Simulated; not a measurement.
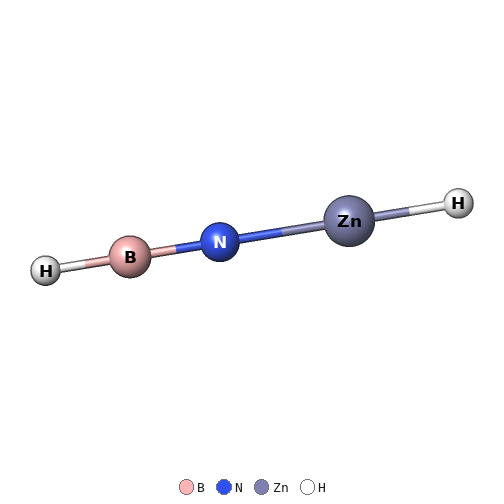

The geometry was computed by an optimisation with PBE0-D4/def2-TZVP. No frequency run is at hand to confirm it as a minimum. Level of theory: RKS PBE0-D4/def2-TZVPP.

Computed properties:

The species is BH₂NZn.
- HOMO energy (Kohn–Sham orbital): −8.09 eV
- LUMO energy (Kohn–Sham orbital): −0.43 eV
- HOMO–LUMO gap: 7.66 eV

The PBE0-D4/def2-TZVPP run behind this (5 atoms in its input) took 2.3 s of wall time on 2 threads of Arm Neoverse V1. The host was shared with other jobs. The program was a development build.
